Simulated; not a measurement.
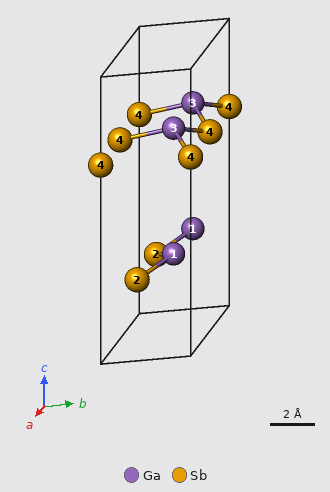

*The structure as given in the input (ball-and-stick view of the 2 × 1 repeat of the cell, with the vacuum cut short, seen slightly off an axis; atoms are numbered from 1 in the order of the input). An atom can appear more than once, as a periodic image.*

Near neighbours in the periodic cell (some may lie outside the picture): Ga has 3 Sb at 2.61 Å; Sb has 3 Ga at 2.61 Å.

Single-point calculation, with input and output: GaSb

GaSb (slab, 4 atoms in the cell), computed with DFT PBE+D3(BJ), scalar-relativistic, plane waves, PAW, PAW set soft_1, no spin polarisation.

Figures and captions count atoms from 1; the log counts them from 0 in places.

The input
```yaml
crystal:
  lattice:
    - [4.3491655207, 0.0, 0.0]
    - [-2.1745827604, 3.7664878262, 0.0]
    - [0.0, 0.0, 18.9102906451]
  atoms:
    - { symbol: Ga, position: [0.3333333333, 0.6666666667, 0.2752546442] }
    - { symbol: Sb, position: [0.6666666667, 0.3333333333, 0.2379656709] }
    - { symbol: Ga, position: [1.3333333333, -0.3333333333, 0.5928142965] }
    - { symbol: Sb, position: [1.0, 0.0, 0.5555253232] }
basis:
  ecutwfc: 420
kpoints:
  mp_grid: { grid: [6, 6, 1] }
hamiltonian:
  xc: pbe
  pseudopotentials: { kind: paw, paw: { folder: soft_1 } }
  dispersion: d3bj
scf:
  occupations: { method: gaussian, width: 0.05 }
output:
  forces: true
  eigenvalues: true
  write_density: true
  write_potential: true
  elf: true
  volumetric_format: npy
efield:
  axis: 3
  dipole_correction: true
  ramp_width: 0.04
```

Hardware: 1 thread of Arm Neoverse V1, 24 GiB of memory available, shared host.

Launch command:
```bash
dft run input.yaml --threads 1 --pin off --max-ram 3072MiB --backend cpu --events-out ev --progress --plain --runs-dir out
```

The program's output
```
Engine: dft, aarch64-unknown-linux-gnu
Pseudopotentials: kind: paw
Pseudopotential: Ga, paw, valence charge 13, recommended cutoff 420 eV (normal), [file]
Pseudopotential: Sb, paw, valence charge 15, recommended cutoff 420 eV (normal), [file]
Functional definition: PBE
  parameter kappa = 0.804
  parameter beta = 0.06672455060314922
  exchange = pbe_x(kappa = kappa, mu = beta*pi^2/3)
  correlation = pbe_c(beta = beta)
Crystal: 4 atoms, lattice volume = 309.771 Å³
Basis set: ecut = 420 eV, 6069 PW (Γ), exchange–correlation on 60×60×256 points (8 copies of the dense FFT grid, shifted against one another)
Bands: 34, of which v1, the nominal top of the filled ones, is band 28 counted from 1 (27 counted from 0)
Symmetry: 6 space group operations
Space group: P3m1 (ITA 156), of the structure as read, at distance tolerance 6.8e-5 Å
k-points: 7 of 36 (time reversal used)
Non-local potential: Ga, projectors of the file, l = 0: 2, l = 1: 2, l = 2: 3, l = 3: 1
Non-local potential: Sb, projectors of the file, l = 0: 2, l = 1: 2, l = 2: 2, l = 3: 1
PAW form: soft (Blöchl's): semilocal exchange-correlation on the pseudo side does not see the compensation charge
PAW one-centre angular grid: Ga, 590 points (default); XC on 64 Gauss nodes
PAW one-centre angular grid: Sb, 590 points (default); XC on 64 Gauss nodes
Initial density: superposition of atomic densities (neutral atoms: chi_scale 0, normalization atom)
Initial wavefunctions: pseudopotential atomic-orbital guess
Functional: x = pbe(κ = 0.804, μ = 0.2195149727645171), c = pbe(β = 0.06672455060314922)
iter 1 solved again at ethr=2.06e-3 eV; its pass at ethr=3.10e-3 eV (dr2=1.16e0 eV) is discarded
SCF iter   1: F=—  HF=-20535.174377 eV  |F-HF|=—  |Δ(HF+E_count)|=         —  Δρ=1.69e-2  dr2=1.16e0  ethr=2.06e-3  p=-0.000 e·Å  D=-1.19e-6 V/Å  ΔV_dip=0.00 eV  dr2_dipole=6.56e-2  V_vac-E_F(+/−)=5.46/5.46 eV  ⟨swp⟩=1.0  Hψ=1323  notcnv=0
efield: sawtooth ramp at fractional position 0.8954 (placed from the atoms, in the widest stretch of the axis that holds none; the zero of the levels goes with the place), width 0.0400; the density the first Hamiltonian is built on has a dipole p = -0.000 e·Å; the dipole correction subtracts the counter field D = -1.19e-6 V/Å, which shifts the + side's vacuum level by +0.00 eV against the − side's; the planar-averaged density in the ramp window peaks in size at 2.2e-5 e/Å³
preconditioner: auto → Resta (q_TF=auto, 2.052 Å⁻¹)  ε∞=1.9  [insulator: Δε(μ)=0.885 eV  Ē_g=13.018 eV  σ=0.050 eV  W_gap=1.00  n_scr=54 (ndim 8)  ℏωp=12.7 eV  f_vac=0.521  D(μ)=0.00/eV (n_scr^D=0)  ε∞_Penn≈1.9  vacuum switching on, ρ_ref=1.2e-2 e/Å³]
SCF iter   2: F=—  HF=-20534.981415 eV  |F-HF|=—  |Δ(HF+E_count)|=   1.93e-1  Δρ=9.16e-3  dr2=3.22e-1  ethr=2.06e-3  p=0.142 e·Å  D=8.28e-2 V/Å  ΔV_dip=-1.57 eV  dr2_dipole=5.52e-2  V_vac-E_F(+/−)=4.11/5.68 eV  ⟨swp⟩=3.7  Hψ=520  notcnv=0  defer=6
preconditioner: auto → LDOS  [insulator: Δε(μ)=0.055 eV  Ē_g=13.274 eV  σ=0.050 eV  W_gap=0.55  n_scr=54 (ndim 8)  ℏωp=12.7 eV  f_vac=0.532  D(μ)=1.28/eV (n_scr^D=4)  ε∞_Penn≈1.9  β→1.0]
SCF iter   3: F=—  HF=-20534.946139 eV  |F-HF|=—  |Δ(HF+E_count)|=   3.53e-2  Δρ=2.74e-3  dr2=7.21e-2  ethr=5.75e-4  p=0.096 e·Å  D=5.62e-2 V/Å  ΔV_dip=-1.06 eV  dr2_dipole=3.72e-3  V_vac-E_F(+/−)=4.03/5.09 eV  ⟨swp⟩=3.9  Hψ=510  notcnv=0  defer=12
SCF iter   4: F=—  HF=-20534.952385 eV  |F-HF|=—  |Δ(HF+E_count)|=   6.25e-3  Δρ=2.20e-3  dr2=1.05e-1  ethr=1.29e-4  p=0.113 e·Å  D=6.59e-2 V/Å  ΔV_dip=-1.25 eV  dr2_dipole=2.69e-3  V_vac-E_F(+/−)=3.65/4.89 eV  ⟨swp⟩=3.4  Hψ=524  notcnv=0  defer=11
SCF iter   5: F=—  HF=-20534.934776 eV  |F-HF|=—  |Δ(HF+E_count)|=   1.76e-2  Δρ=6.92e-4  dr2=4.28e-3  ethr=1.29e-4  p=0.109 e·Å  D=6.39e-2 V/Å  ΔV_dip=-1.21 eV  dr2_dipole=1.47e-3  V_vac-E_F(+/−)=3.79/5.00 eV  ⟨swp⟩=2.9  Hψ=300  notcnv=0  defer=11
SCF iter   6: F=—  HF=-20534.933896 eV  |F-HF|=—  |Δ(HF+E_count)|=   8.80e-4  Δρ=1.44e-4  dr2=5.17e-4  ethr=7.65e-6  p=0.102 e·Å  D=5.98e-2 V/Å  ΔV_dip=-1.13 eV  dr2_dipole=3.48e-4  V_vac-E_F(+/−)=3.84/4.97 eV  ⟨swp⟩=2.0  Hψ=343  notcnv=0  defer=11
SCF iter   7: F=—  HF=-20534.933754 eV  |F-HF|=—  |Δ(HF+E_count)|=   1.42e-4  Δρ=6.25e-5  dr2=1.25e-4  ethr=9.23e-7  p=0.097 e·Å  D=5.68e-2 V/Å  ΔV_dip=-1.07 eV  dr2_dipole=8.03e-5  V_vac-E_F(+/−)=3.87/4.94 eV  ⟨swp⟩=2.6  Hψ=375  notcnv=0  defer=11
SCF iter   8: F=—  HF=-20534.933685 eV  |F-HF|=—  |Δ(HF+E_count)|=   6.94e-5  Δρ=6.39e-5  dr2=5.01e-5  ethr=2.24e-7  p=0.094 e·Å  D=5.52e-2 V/Å  ΔV_dip=-1.04 eV  dr2_dipole=3.84e-5  V_vac-E_F(+/−)=3.88/4.93 eV  ⟨swp⟩=2.0  Hψ=349  notcnv=0  defer=11
SCF iter   9: F=—  HF=-20534.933737 eV  |F-HF|=—  |Δ(HF+E_count)|=   5.20e-5  Δρ=1.85e-5  dr2=9.83e-7  ethr=8.94e-8  p=0.091 e·Å  D=5.33e-2 V/Å  ΔV_dip=-1.01 eV  dr2_dipole=3.75e-8  V_vac-E_F(+/−)=3.90/4.91 eV  ⟨swp⟩=2.0  Hψ=370  notcnv=0  defer=11
SCF iter  10: F=-20534.933738 eV  HF=-20534.933737 eV  |F-HF|=8.56e-8  |Δ(HF+E_count)|=   8.93e-7  Δρ=5.76e-6  dr2=7.22e-8  ethr=1.79e-10  p=0.091 e·Å  D=5.32e-2 V/Å  ΔV_dip=-1.01 eV  dr2_dipole=2.27e-9  V_vac-E_F(+/−)=3.90/4.91 eV  ⟨swp⟩=15.1  Hψ=2072  notcnv=0
SCF 1 converged in 10 iterations: F = -20534.933738 eV  dr2 = 7.22e-8
  greatest PAW one-centre occupation: 0.995 electrons in one spin orbital (limit 2), on the Sb atom at site 3 (counted from 0), in its partial waves of l = 2
```

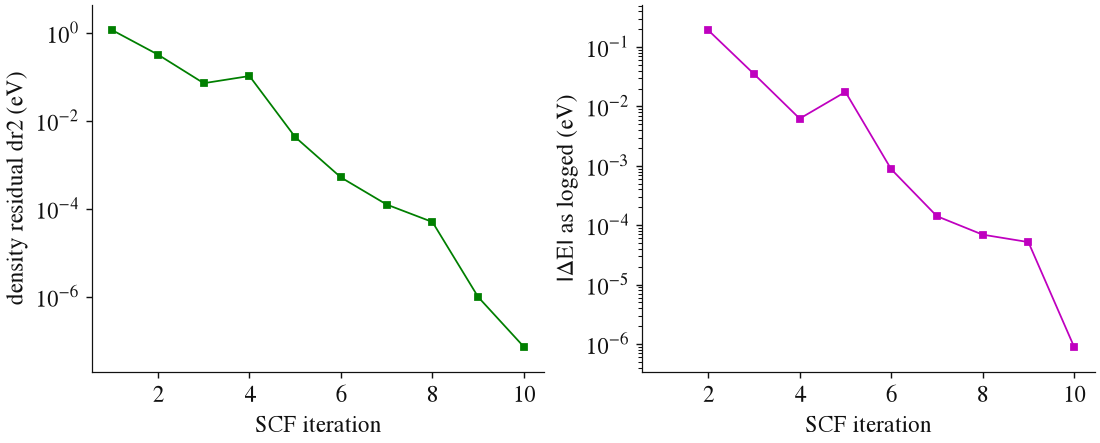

*Convergence of the self-consistent field: density residual dr2 and size of the energy change against the SCF iteration.*

The residual falls almost steadily, with no more than small rises.

```
WARN: The output density's exchange-correlation potential varies sharply where the density is thin. Do not read a vacuum level from v_tot or v_xc, or from such a field of the output density. On a cell that repeats whose density bears no net charge and no dipole along the vacuum's axis use v_es (v_loc + v_h of the components); under efield.dipole_correction with no amplitude use v_es + v_field, which holds any external_charges[].barrier, or the levels of the report's work_function block, which leave it out; under a non-zero efield.amplitude the vacuum is tilted and has no level; on a cell that repeats and bears such a dipole with no correction it is tilted too, and efield.dipole_correction with no amplitude gives each side of its ramp a level where efield: is served; in a cell that repeats whose density bears a net charge (total_charge, or a fill off its count) it is curved and has none; of a slab under crystal.periodic whose density bears no net charge use v_es, which has a level on each side, short of where the two are joined; of another it falls or rises all the way out and has none; of a slab beside external_charges read slab_vacuum_level instead, which it has where they leave it neutral. The grid or the basis barely resolves most such structure, and the values can differ between equally converged runs; as a rule a tighter scf.convergence.dr2_threshold does not remove it. Where the density itself ripples (under the LDA too) a higher basis.ecutwfc lessens it. The files hold the spikes' plane waves up to the density's cutoff. Files: v_tot_of_output_density and the like, and their columns of v_z.tsv (output.write_potential); v_xc_of_output_density and the like, and their columns of v_comp_z.tsv (output.write_potential_components). Measured: with its Gaussian average of σ = 0.25 Å subtracted twice, the exchange-correlation potential is over 0.1 eV at 1548 of the grid points where the equally averaged density (valence and model cores) is under 1e-3 e/Å³, and 0.511 eV at the most among them, at an averaged density of 3.1e-7 e/Å³. See output.write_potential in the manual, Limitations
SCF converged after 10 iterations
Free energy (F): -20534.933738 eV
Harris-Foulkes:  -20534.933737 eV  (|F-HF|=8.56e-8)
Internal energy: -20534.933738 eV  (E = F + TS)
E sigma→0 (E₀):  -20534.933738 eV
Fermi energy:    0.065545 eV
Dipole field:    D = 0.053158 V/Å  (p = 0.091001 e·Å, saw-weighted, corrected)
Work function:   Φ+ = 3.9054 eV   Φ− = 4.9106 eV
Levels:          The Fermi level and band energies are counted from a zero that moves with the ramp; work functions are not
--- Per-component energies (eV) ---
  E_band       = -936.314691
  E_kinetic    = 546.191327
  E_local      = -19897.688032  (includes V_loc(G=0)·N_el)
  E_nonlocal   = 590.306217
  E_hartree    = 9816.906244
  E_xc         = -321.043398
  E_vxc        = -288.713398  (∫ρ·V_xc dr)
  E_paw        = -13066.069768  (= ΣΔE_a)
  E_vpaw       = -1520.305300  (= ΣTr[D̂ρ^β])
  E_aug_tail   = -0.000095  (compensation charges beyond the density's cutoff)
  E_efield     = 0.002419  (sawtooth field / dipole correction)
  E_vefield    = 0.079805  (∫n·V_field dr)
  E_ewald      = 1797.100675
  E_disp       = -0.639325  (pairwise vdW)
  E_smearing   = -0.000000  (= −TS)
  E_closure    = 0.000000  (closes the sum)
  Σ components = -20534.933738   (vs F -20534.933738, Δ=0.00e0)
--- Forces (eV/Å), atoms counted from 1 ---
  atom   1  Ga    -0.00000000    -0.00000000     0.03951380
  atom   2  Sb    -0.00000000     0.00000000     0.01849928
  atom   3  Ga    -0.00000000    -0.00000000    -0.00682558
  atom   4  Sb     0.00000000    -0.00000000    -0.05121855
  max |Σ_I F_I| component: 3.11e-5 eV/Å
--- Band table (eV; the first three rows and the last of 7) ---
  k-point 0: bands = ["-28.6921", "-28.6921", "-28.6557", "-28.6516", "-28.6516", "-28.1909", "-28.1909", "-28.1545", "-28.1503", "-28.1503", "-15.2158", "-15.1594", "-15.1594", "-15.0950", "-15.0950", "-14.7151", "-14.6587", "-14.6587", "-14.5944", "-14.5944", "-10.5870", "-10.0858", "-3.1981", "-2.6762", "-0.6553", "-0.6553", "-0.1542", "-0.1542", "0.2814", "0.7863", "2.1801", "3.0826", "3.5702", "3.5702"]
  k-point 1: bands = ["-28.6923", "-28.6910", "-28.6551", "-28.6519", "-28.6516", "-28.1911", "-28.1899", "-28.1538", "-28.1506", "-28.1503", "-15.2111", "-15.1634", "-15.1597", "-15.0975", "-15.0905", "-14.7104", "-14.6627", "-14.6590", "-14.5968", "-14.5898", "-10.3415", "-9.8404", "-3.6290", "-3.1277", "-2.0069", "-1.4923", "-1.0987", "-0.5975", "1.5579", "2.0656", "2.3280", "3.0485", "3.7213", "4.2030"]
  k-point 2: bands = ["-28.6929", "-28.6890", "-28.6537", "-28.6525", "-28.6515", "-28.1917", "-28.1878", "-28.1524", "-28.1513", "-28.1503", "-15.2014", "-15.1718", "-15.1603", "-15.1025", "-15.0811", "-14.7007", "-14.6711", "-14.6596", "-14.6019", "-14.5805", "-9.6782", "-9.1772", "-5.3711", "-4.8701", "-1.7511", "-1.7369", "-1.2358", "-1.2290", "1.1324", "1.6310", "2.0602", "2.5663", "4.2716", "4.9930"]
  k-point 6: bands = ["-28.6908", "-28.6899", "-28.6528", "-28.6524", "-28.6521", "-28.1896", "-28.1887", "-28.1515", "-28.1511", "-28.1509", "-15.1873", "-15.1818", "-15.1631", "-15.1058", "-15.0754", "-14.6866", "-14.6811", "-14.6624", "-14.6051", "-14.5748", "-8.8314", "-8.3305", "-6.5342", "-6.0327", "-3.4604", "-2.9597", "-0.7031", "-0.2018", "0.5897", "1.1171", "4.0377", "4.5257", "5.2398", "5.7130"]
```

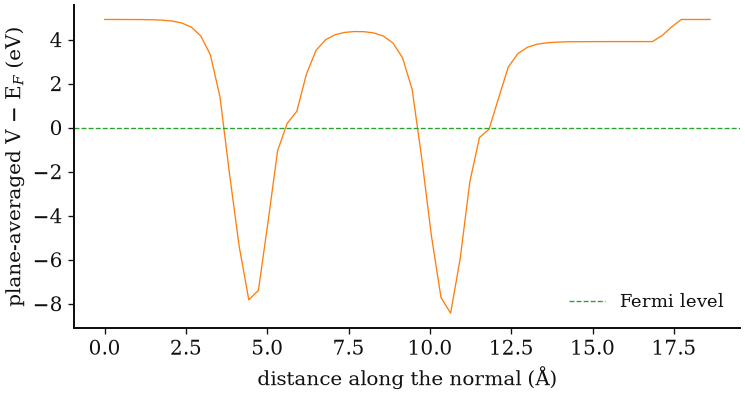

*Plane average of the electrostatic potential energy of an electron across the cell, from the Fermi level.*

The vacuum level lies 3.91 eV above the Fermi level on the upper side and 4.91 eV on the lower.

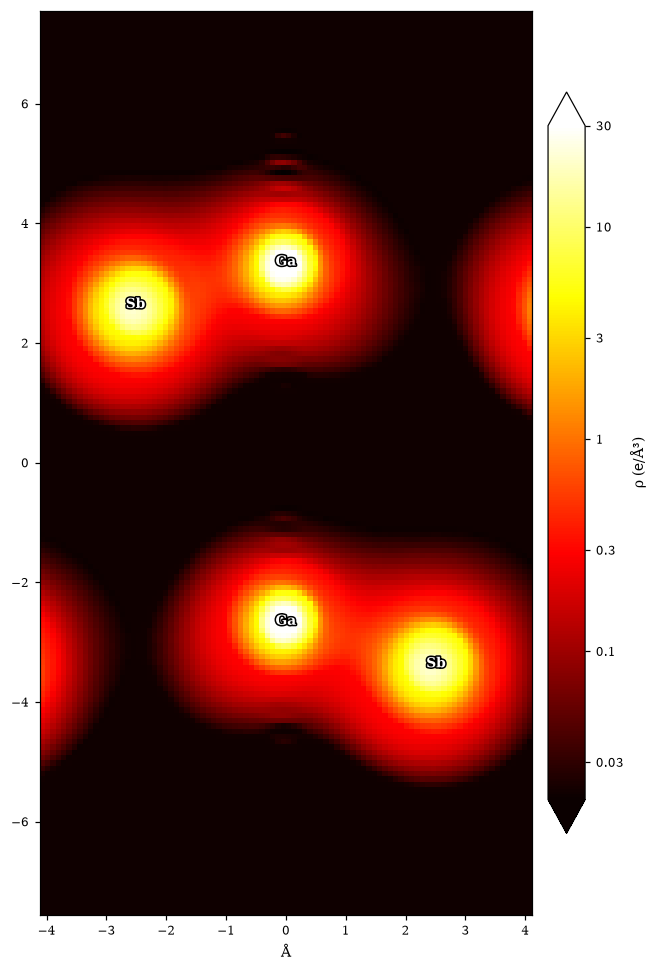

*Valence pseudo-density on the (110) plane of the calculation cell, a cut from vacuum to vacuum.*

The section cuts through Ga and Sb sites. Ga–Sb (2.61 Å): ρ is about 0.44 e/Å³ halfway. The density dies away to nearly zero in the vacuum. Core electrons are frozen (PAW), so the fields are smoothed inside the atomic spheres.

Summary

- outcome: converged
- electrons treated: 56
- free energy: −20534.9337 eV
- work function, top face: 3.91 eV
- work function, bottom face: 4.91 eV
- Fermi energy: 0.066 eV
- gap on the k-point mesh: 0.44 eV
- work function (upper face): 3.91 eV
- largest force (length of the vector): 0.051 eV/Å
- wall time: 10 s
- peak memory: 0.44 GiB

Remarks

Warnings of the run: the exchange-correlation potential is rough where the density is thin.
